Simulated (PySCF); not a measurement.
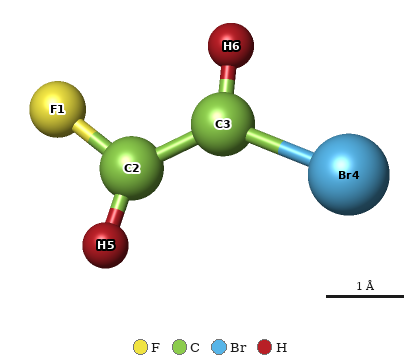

*The input geometry (ball-and-stick view, seen at a tilt; atoms are numbered from 1 in the order of the input).*

# Excited-state calculation of C2H2BrF

- system: C2H2BrF
- method: TDDFT PBE0/def2-SVPD, vertical, gas phase, core orbitals frozen in the response (PySCF 2.14.0)

The geometry comes from this level: GFN2-xTB, MD frame at 800 fs, 400 K. It belongs to a series of runs on one base structure; here: MD frame at 800 fs, 400 K.

### The input
```
{"job": {"kind": "uv", "xc": "PBE0", "basis": "def2-SVPD", "nstates": 5, "ntriplets": 0}, "charge": 0, "multiplicity": 1}
F     -1.375200     0.028700    -0.783700
C     -0.544600    -0.873000    -0.259200
C      0.780000    -0.643600    -0.344800
Br     2.326000    -1.598200     0.264400
H     -1.057900    -1.650200     0.301700
H      1.081400     0.226200    -0.842600
```

The first line tells a small driver script what to run in PySCF; the rest is the geometry in Å.

Run on 1 CPU thread, shared host.

Command:
```bash
OMP_NUM_THREADS=1 python <driver script> task.json out
```

### Output
```
coarse grid: 27936 points
cycle   1  E = -2750.4265835270  dE = -6.668e-01  |g| = 3.651e-01  |ddm| = 3.595e+00
cycle   2  E = -2750.4099963576  dE =  1.659e-02  |g| = 4.863e-01  |ddm| = 7.521e-01
cycle   3  E = -2750.4491089016  dE = -3.911e-02  |g| = 5.673e-02  |ddm| = 3.705e-01
cycle   4  E = -2750.4496021204  dE = -4.932e-04  |g| = 1.046e-02  |ddm| = 5.460e-02
cycle   5  E = -2750.4496095353  dE = -7.415e-06  |g| = 7.347e-03  |ddm| = 2.029e-02
cycle   6  E = -2750.4496226708  dE = -1.314e-05  |g| = 1.617e-03  |ddm| = 9.947e-03
cycle   7  E = -2750.4496232974  dE = -6.266e-07  |g| = 1.796e-04  |ddm| = 2.452e-03
final grid: 57840 points
cycle   8  E = -2750.4496182908  dE = -6.744e-10  |g| = 2.185e-04  |ddm| = 1.929e-03
cycle   9  E = -2750.4496182699  dE =  2.087e-08  |g| = 3.552e-04  |ddm| = 7.261e-04
cycle  10  E = -2750.4496183024  dE = -3.244e-08  |g| = 4.843e-05  |ddm| = 4.650e-04
cycle  11  E = -2750.4496183028  dE = -4.475e-10  |g| = 6.092e-06  |ddm| = 5.189e-05
```

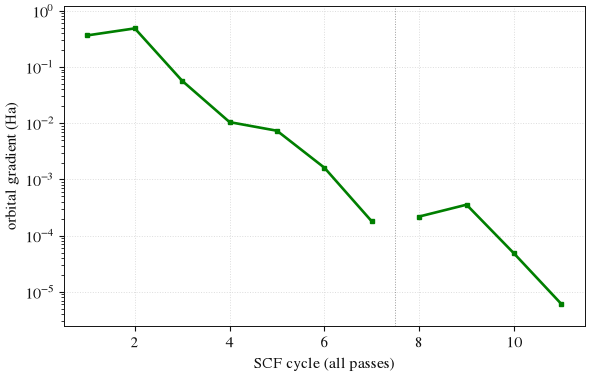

*Convergence of the self-consistent field: orbital gradient against the SCF cycle. The dotted line marks the change from a coarse to the final integration grid.*

The first 7 cycles use a coarse grid, the final grid takes over at cycle 8, and the field converges after 11 cycles in all.

```
converged SCF energy = -2750.4496183028

Static polarisability (au): isotropic 48.868, principal 35.435 41.475 69.695

Singlet excitations
state   eV       nm        f      main configurations
  1   5.1870    239.0   0.00089   H->L 0.99
  2   6.2832    197.3   0.00633   H-1->L 0.97
  3   6.4631    191.8   0.25649   H->L+1 0.90
  4   6.6455    186.6   0.00462   H-1->L+1 0.98
  5   7.1534    173.3   0.00405   H->L+2 0.97
```

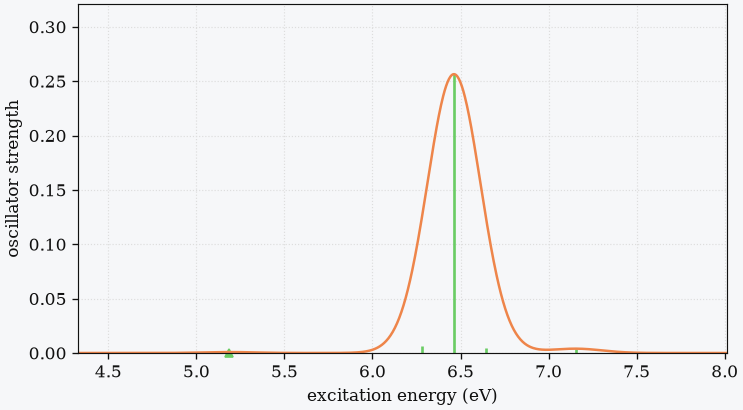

*Computed excitations as sticks (degenerate states added up, dark ones marked on the axis), with a Gaussian envelope of 0.35 eV full width at half maximum, scaled to the tallest.*

Of the 5 states the lowest lies at 5.19 eV (f = 0.001); the strongest line is at 6.46 eV, or 192 nm (f = 0.256).

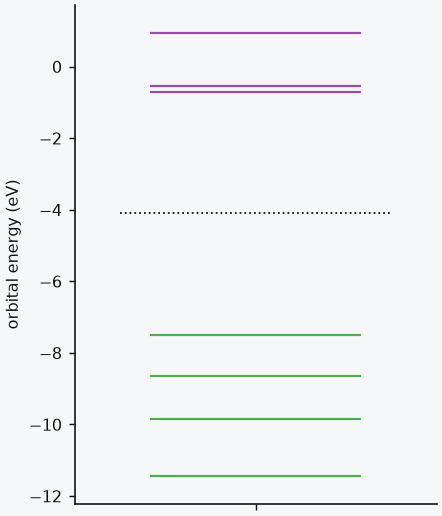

*Orbital energies near the frontier; the dotted line parts filled from empty levels, and levels within 0.02 eV of each other stand side by side.*

Highest filled −7.50 eV, lowest empty −0.70 eV, 6.80 eV apart.

### Key numbers

| quantity | value |
| --- | --- |
| outcome | converged |
| total energy | −2750.449618 hartree |
| HOMO | −7.50 eV |
| LUMO | −0.70 eV |
| dipole moment | 0.43 D |
| mean polarisability | 48.87 a.u. |
| lowest excitation | 5.19 eV |
| wall time | 13 s |
| peak memory | 0.5 GiB |

Spin–orbit coupling is left out, which matters for the heavy atoms.

Hardware used: one thread of AMD EPYC. The machine was shared with other jobs.
